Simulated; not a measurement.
# Layer-resolved density of states of 2H-MoS₂ bilayer, 3R (AB)

The density of states of 2H-MoS₂ bilayer, 3R (AB), projected onto the atoms of each layer (PBEsol-D3(BJ), 18 × 18 k-points in the plane). Symbols along the top name the layers, the dashed line is the valence edge. The brightest or darkest 1 % of values share one colour.

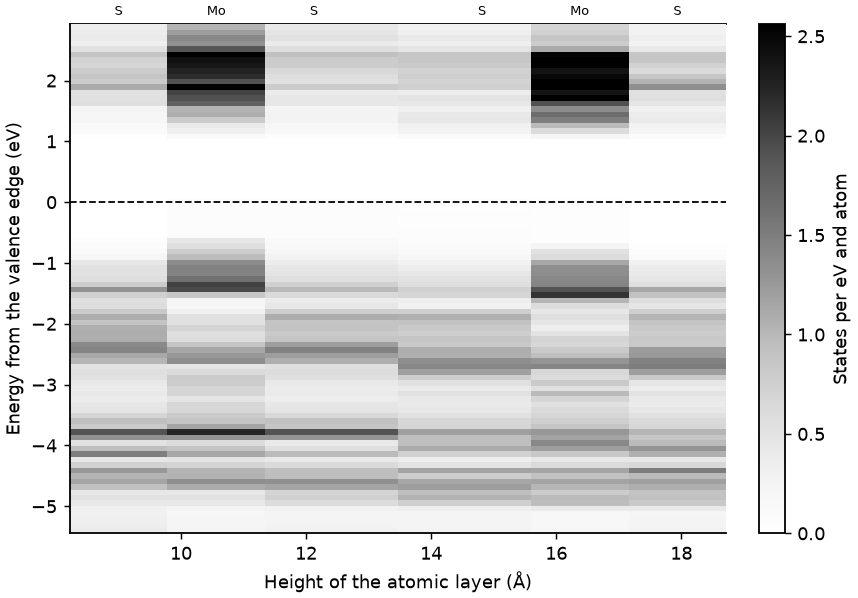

On this mesh of k-points the gap is 0.99 eV, and no layer has states in it. In the top 1 eV of the valence band the Mo layer at 10.6 Å has the most states per atom (0.39 per eV), in the lowest 1 eV of the conduction band the Mo layer at 16.4 Å (1.60). Only some of the empty bands were computed, so the map stops below the last of them and may lack states near its top.

Measured cost: 25 s on 4 threads of Arm Neoverse V1, shared host (SCF, bands and DOS, PBEsol-D3(BJ), MoS2, 6 atoms, k-mesh 18×18×1, cutoff 420 eV).
